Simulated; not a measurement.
HfH$_{2}$BrOF$_{3}$: geometry relaxation (part 1 of 2)

The run: geometry relaxation of HfH$_{2}$BrOF$_{3}$. Method and program: RKS PBE-D4/def2-SVP.

The input holds or restrains some coordinates. It belongs to a series of runs on one base structure; here: pulled along the bonds that form and break, towards end B. Figures and captions count atoms from 1; the log counts them from 0 in places.

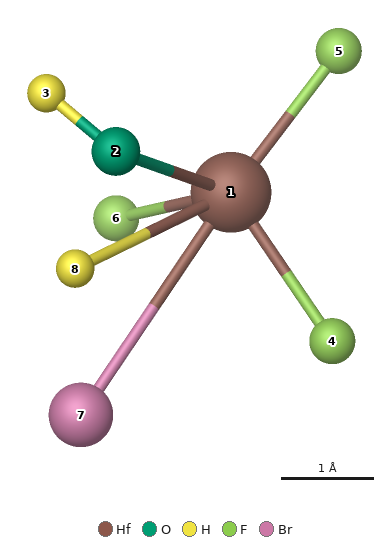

The starting structure (ball-and-stick view, seen at a tilt; atoms are numbered from 1 in the order of the input). Sticks mark near contacts.

Input:
```yaml
crystal:
  periodic: [false, false, false]
  atoms:
    - { symbol: Hf, position_ang: [0.0, 0.0, 0.0] }
    - { symbol: O, position_ang: [0.0, 0.0, 2.42] }
    - { symbol: H, position_ang: [-0.9095, -0.2814, 2.7571] }
    - { symbol: F, position_ang: [1.8671, 0.0, -0.6593] }
    - { symbol: F, position_ang: [-0.9326, 1.6157, -0.6593] }
    - { symbol: F, position_ang: [-0.9326, -1.6157, -0.6593] }
    - { symbol: Br, position_ang: [1.5658, -2.3777, 0.946] }
    - { symbol: H, position_ang: [0.7468, -1.134, 2.2225] }
basis:
  gaussian: { orbitals: def2-SVP }
hamiltonian:
  xc: pbe
  dispersion: d4
relax:
  f_tol: 0.15
  max_steps: 25
  restrain:
    - { distance: [0, 6], at: 2.7, k: 30.0 }
    - { distance: [7, 1], at: 1.01, k: 30.0 }
    - { distance: [0, 1], at: 3.27, k: 30.0 }
    - { distance: [7, 6], at: 2.75, k: 30.0 }
```

Hardware: 4 threads of Arm Neoverse V1, 24 GiB of memory available, shared host.

Command:
```bash
dft run input.yaml --threads 4 --pin off --max-ram 5120MiB --backend cpu --events-out ev --progress --plain --runs-dir out
```

The program's output:
```
The last accepted step is kept in [file] (removed where the run ends without a failure and the disk answers)
Engine: dft, aarch64-unknown-linux-gnu
Functional definition: PBE
  parameter kappa = 0.804
  parameter beta = 0.06672455060314922
  exchange = pbe_x(kappa = kappa, mu = beta*pi^2/3)
  correlation = pbe_c(beta = beta)
1362 factors; their error is unknown
mean field evaluation 1: about -81543.4962 eV, gradient 8.0e1 eV
mean field evaluation 2: about -81350.5907 eV, gradient 3.3e2 eV
mean field evaluation 4: about -81552.6485 eV, gradient 3.4e1 eV
mean field evaluation 8: about -81554.7295 eV, gradient 4.1e-1 eV
mean field evaluation 16: about -81554.5937 eV, gradient 2.7e-3 eV
mean field -81554.59366482 eV, -2997.0760374932 hartree, gradient 5.0e-5 eV, S^2 0.000000; 0 other end points of the search recorded, 0 dependent functions left out
the calculation of the forces begins
reference -81554.59373798 eV, -2997.0760401816 hartree; 42, 42 occupied and 88, 88 virtual orbitals, 1362 factors
relax step   1: F+E_penalty+E_count = -81554.76474850 eV  Δ(F+E_penalty+E_count) = +0.000e0 eV  max|allowed force component| = 2.183e0 eV/Å  E_restraint = 23.48333050 eV  max|allowed force component, restraints' pulls added| = 2.470e1 eV/Å  Δτ_max = 0.0000 Å  (31 SCF iters, accepted)
  distance Hf 0 - Br 6 = 3.0000 Å
  distance H 7 - O 1 = 1.3721 Å
  distance Hf 0 - O 1 = 2.4200 Å
  distance H 7 - Br 6 = 1.9614 Å
these checks for a lower state are left out or cut short: starts, cluster_reference, orbital_swaps, neighbouring_geometries, increment
1362 factors; their error is unknown
mean field -81554.47908140 eV, -2997.0718266299 hartree, gradient 6.9e-6 eV, S^2 0.000000; 0 other end points of the search recorded, 0 dependent functions left out
[... from here on the field's lines of each further geometry are left out, up to the last ...]
relax step   2: F+E_penalty+E_count = -81554.64456122 eV  Δ(F+E_penalty+E_count) = +1.202e-1 eV  max|allowed force component| = 2.567e0 eV/Å  E_restraint = 9.69980287 eV  max|allowed force component, restraints' pulls added| = 1.525e1 eV/Å  Δτ_max = 0.1948 Å  (43 SCF iters, accepted)
relax step   3: F+E_penalty+E_count = -81554.61011505 eV  Δ(F+E_penalty+E_count) = +3.445e-2 eV  max|allowed force component| = 2.355e0 eV/Å  E_restraint = 2.57487969 eV  max|allowed force component, restraints' pulls added| = 7.612e0 eV/Å  Δτ_max = 0.1948 Å  (36 SCF iters, accepted)
relax step   4: F+E_penalty+E_count = -81555.00075710 eV  Δ(F+E_penalty+E_count) = -3.906e-1 eV  max|allowed force component| = 1.617e0 eV/Å  E_restraint = 0.18221385 eV  max|allowed force component, restraints' pulls added| = 2.223e0 eV/Å  Δτ_max = 0.1936 Å  (35 SCF iters, accepted)
relax step   5: F+E_penalty+E_count = -81555.48747176 eV  Δ(F+E_penalty+E_count) = -4.867e-1 eV  max|allowed force component| = 1.245e0 eV/Å  E_restraint = 0.02622927 eV  max|allowed force component, restraints' pulls added| = 6.477e-1 eV/Å  Δτ_max = 0.1948 Å  (36 SCF iters, accepted)
relax step   6: F+E_penalty+E_count = -81555.87101857 eV  Δ(F+E_penalty+E_count) = -3.835e-1 eV  max|allowed force component| = 1.276e0 eV/Å  E_restraint = 0.02264967 eV  max|allowed force component, restraints' pulls added| = 1.162e0 eV/Å  Δτ_max = 0.1950 Å  (34 SCF iters, accepted)
relax step   7: F+E_penalty+E_count = -81556.15033363 eV  Δ(F+E_penalty+E_count) = -2.793e-1 eV  max|allowed force component| = 1.188e0 eV/Å  E_restraint = 0.02102631 eV  max|allowed force component, restraints' pulls added| = 9.024e-1 eV/Å  Δτ_max = 0.1912 Å  (35 SCF iters, accepted)
relax step   8: F+E_penalty+E_count = -81556.32724869 eV  Δ(F+E_penalty+E_count) = -1.769e-1 eV  max|allowed force component| = 1.003e0 eV/Å  E_restraint = 0.02195491 eV  max|allowed force component, restraints' pulls added| = 6.253e-1 eV/Å  Δτ_max = 0.1971 Å  (35 SCF iters, accepted)
relax step   9: F+E_penalty+E_count = -81556.38291280 eV  Δ(F+E_penalty+E_count) = -5.566e-2 eV  max|allowed force component| = 9.761e-1 eV/Å  E_restraint = 0.02467257 eV  max|allowed force component, restraints' pulls added| = 2.468e-1 eV/Å  Δτ_max = 0.1999 Å  (35 SCF iters, accepted)
relax step  10: F+E_penalty+E_count = -81556.40799251 eV  Δ(F+E_penalty+E_count) = -2.508e-2 eV  max|allowed force component| = 1.073e0 eV/Å  E_restraint = 0.02635982 eV  max|allowed force component, restraints' pulls added| = 1.017e-1 eV/Å  Δτ_max = 0.1355 Å  (37 SCF iters, accepted)
relax step  11: F+E_penalty+E_count = -81556.39289279 eV  Δ(F+E_penalty+E_count) = +1.510e-2 eV  max|allowed force component| = 1.141e0 eV/Å  E_restraint = 0.02531896 eV  max|allowed force component, restraints' pulls added| = 1.183e0 eV/Å  Δτ_max = 0.1972 Å  (36 SCF iters, rejected (line search))
relax step  12: F+E_penalty+E_count = -81556.42171067 eV  Δ(F+E_penalty+E_count) = -1.372e-2 eV  max|allowed force component| = 9.925e-1 eV/Å  E_restraint = 0.02507193 eV  max|allowed force component, restraints' pulls added| = 2.953e-1 eV/Å  Δτ_max = 0.0953 Å  (38 SCF iters, accepted)
relax step  13: F+E_penalty+E_count = -81556.44008371 eV  Δ(F+E_penalty+E_count) = -1.837e-2 eV  max|allowed force component| = 8.784e-1 eV/Å  E_restraint = 0.02453015 eV  max|allowed force component, restraints' pulls added| = 2.946e-1 eV/Å  Δτ_max = 0.0989 Å  (37 SCF iters, accepted)
relax step  14: F+E_penalty+E_count = -81556.47270610 eV  Δ(F+E_penalty+E_count) = -3.262e-2 eV  max|allowed force component| = 8.011e-1 eV/Å  E_restraint = 0.02584058 eV  max|allowed force component, restraints' pulls added| = 2.509e-1 eV/Å  Δτ_max = 0.1463 Å  (36 SCF iters, accepted)
relax step  15: F+E_penalty+E_count = -81556.50245275 eV  Δ(F+E_penalty+E_count) = -2.975e-2 eV  max|allowed force component| = 6.872e-1 eV/Å  E_restraint = 0.02447196 eV  max|allowed force component, restraints' pulls added| = 4.761e-1 eV/Å  Δτ_max = 0.1950 Å  (35 SCF iters, accepted)
relax step  16: F+E_penalty+E_count = -81556.52968903 eV  Δ(F+E_penalty+E_count) = -2.724e-2 eV  max|allowed force component| = 6.942e-1 eV/Å  E_restraint = 0.03048492 eV  max|allowed force component, restraints' pulls added| = 6.686e-1 eV/Å  Δτ_max = 0.1944 Å  (37 SCF iters, accepted)
relax step  17: F+E_penalty+E_count = -81556.52825397 eV  Δ(F+E_penalty+E_count) = +1.435e-3 eV  max|allowed force component| = 1.301e0 eV/Å  E_restraint = 0.02182911 eV  max|allowed force component, restraints' pulls added| = 1.209e0 eV/Å  Δτ_max = 0.1951 Å  (37 SCF iters, accepted)
relax step  18: F+E_penalty+E_count = -81556.56010024 eV  Δ(F+E_penalty+E_count) = -3.185e-2 eV  max|allowed force component| = 1.176e0 eV/Å  E_restraint = 0.02401661 eV  max|allowed force component, restraints' pulls added| = 1.102e0 eV/Å  Δτ_max = 0.1969 Å  (37 SCF iters, accepted)
the calculation of the forces begins
reference -81556.44323005 eV, -2997.1440077615 hartree; 42, 42 occupied and 88, 88 virtual orbitals, 1362 factors
relax step  19: F+E_penalty+E_count = -81556.59649530 eV  Δ(F+E_penalty+E_count) = -3.640e-2 eV  max|allowed force component| = 1.239e0 eV/Å  E_restraint = 0.03228042 eV  max|allowed force component, restraints' pulls added| = 1.030e-1 eV/Å  Δτ_max = 0.0772 Å  (31 SCF iters, accepted)
  distance Hf 0 - Br 6 = 2.6620 Å
  distance H 7 - O 1 = 0.9914 Å
  distance Hf 0 - O 1 = 3.2509 Å
  distance H 7 - Br 6 = 2.7509 Å
1362 factors; their error is unknown
mean field evaluation 192: about -81556.4432 eV, gradient 6.6e-5 eV
```

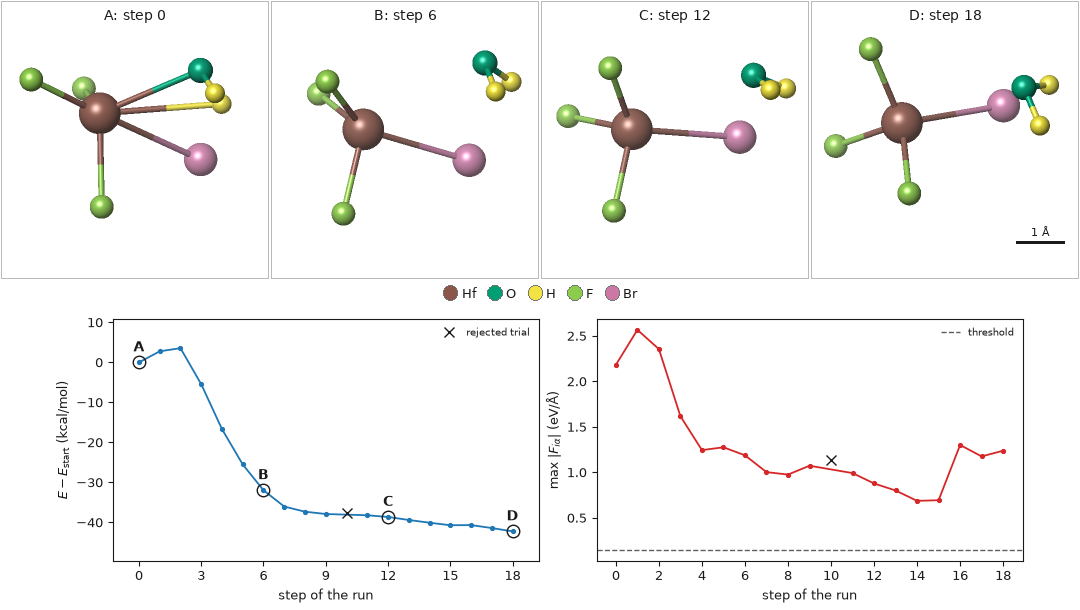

Frames of the restrained relaxation (ball-and-stick view, seen at an oblique angle) above the curves, on which the letters mark them (the first geometry is step 0 here and step 1 in the log).

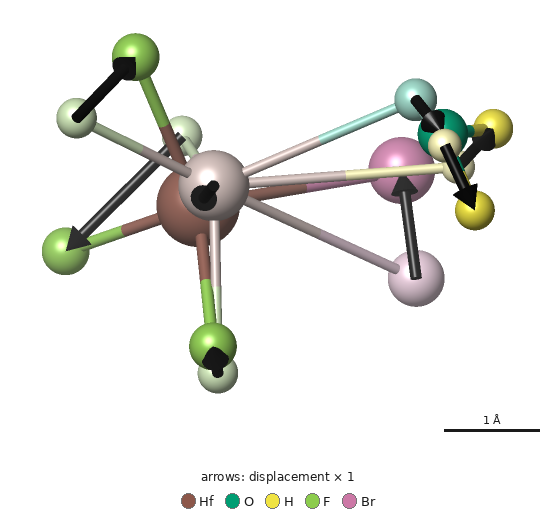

Start (faint) and end (solid) with the displacements as black arrows, at true length (ball-and-stick view, seen at an oblique angle). The two geometries are laid on each other by the best rigid fit. F4 moves most after the best rigid fit: 1.73 Å. Largest moves by element: F 1.73 Å, Br 1.18 Å, H 0.92 Å, Hf 0.68 Å, O 0.67 Å. Among the contacts that change: Hf1–O2 2.420 → 3.251 Å, Hf1–H8 2.604 → 3.361 Å, O2–H8 1.372 → 0.991 Å, Hf1–Br7 3.000 → 2.662 Å. New bonds form: O2–H8 (1.37 → 0.99 Å). Bonds break: Hf1–O2 (2.42 → 3.25 Å). Among the angles that change: F5–Hf1–Br7 176.6° → 115.5°, F6–Hf1–Br7 72.8° → 113.6°, F4–Hf1–Br7 67.2° → 105.3°. Over 18 geometry steps the energy falls by 42.2 kcal/mol. The largest force component goes from 2.2 to 1.2 eV/Å. The line search rejected the trial step at point 10 (counted from 0) and went back. (Atoms are counted from 1 in the order of the input.)

```
mean field -81556.44315879 eV, -2997.1440051428 hartree, gradient 8.0e-6 eV, S^2 0.000000; 1 other end points of the search recorded, 0 dependent functions left out
the calculation of the forces begins
reference -81556.44323005 eV, -2997.1440077615 hartree; 42, 42 occupied and 88, 88 virtual orbitals, 1362 factors
Total energy: -81556.59656656 eV, -2997.1496427745 hartree
Atom 0 at     0.500015    -0.277621    -0.394391 Å, force     0.538081    -0.587777     1.238644 eV/Å
Atom 1 at    -0.580203    -0.274934     2.671839 Å, force     0.662091    -0.198910    -0.424939 eV/Å
Atom 2 at    -1.317870    -0.906154     2.759715 Å, force    -0.016435    -0.063912     0.008488 eV/Å
Atom 3 at     1.221759    -0.416444    -2.145838 Å, force     0.007337    -0.006006    -0.044179 eV/Å
Atom 4 at     0.419194     1.597642    -0.074310 Å, force    -0.000006     0.041522    -0.003256 eV/Å
Atom 5 at    -1.232305    -1.067921    -0.526023 Å, force    -0.038239    -0.012222    -0.016882 eV/Å
Atom 6 at     2.176323    -1.636061     1.164744 Å, force    -0.685724     0.567322    -0.662826 eV/Å
Atom 7 at     0.218087    -0.811608     2.911965 Å, force    -0.467104     0.259982    -0.095050 eV/Å
Dipole moment:    -0.209839    -0.247228     0.262699 e Å
```

Trajectory as extended XYZ (Å, eV, eV/Å), 19 frames, from step=1 to step=19:
```
8
Properties=species:S:1:pos:R:3:forces:R:3 step=1 energy=-81554.76475
Hf    0.0000    0.0000    0.0000    1.5458  -2.0457   0.4872
O     0.0000    0.0000    2.4200   -0.1591  -1.6571  -2.1826
H    -0.9095   -0.2814    2.7571    1.1863   0.1656  -0.2373
F     1.8671    0.0000   -0.6593   -2.0875   1.0505   0.0626
F    -0.9326    1.6157   -0.6593    0.6722  -1.2335   0.5737
F    -0.9326   -1.6157   -0.6593    0.2865   2.1166   0.3006
Br    1.5658   -2.3777    0.9460   -0.7873   0.8809   1.4211
H     0.7468   -1.1340    2.2225   -0.6570   0.7227  -0.4252
8
Properties=species:S:1:pos:R:3:forces:R:3 step=2 energy=-81554.64456
Hf    0.0497   -0.0722   -0.1371    0.6539  -0.6596   1.8591
O     0.0276   -0.0303    2.5737    1.0790  -2.0173  -2.5672
H    -0.9131   -0.2861    2.7618    0.6740  -0.2988   0.1454
F     1.8643    0.0112   -0.6686   -0.2509   1.1012  -0.8900
F    -0.9222    1.5971   -0.6531    0.7918  -1.4136   0.5212
F    -0.9379   -1.6084   -0.6650   -0.5427   0.6652  -0.5425
Br    1.5803   -2.4036    0.8239   -0.7733   0.7743   0.9658
H     0.6562   -1.0009    2.3322   -1.6318   1.8486   0.5081
```

Cost: the PBE-D4/def2-SVP relaxation behind this (8 atoms in its input) took 39 s (wall time) on 4 threads of Arm Neoverse V1. The machine was shared, so the time is rough. The program was a development build.
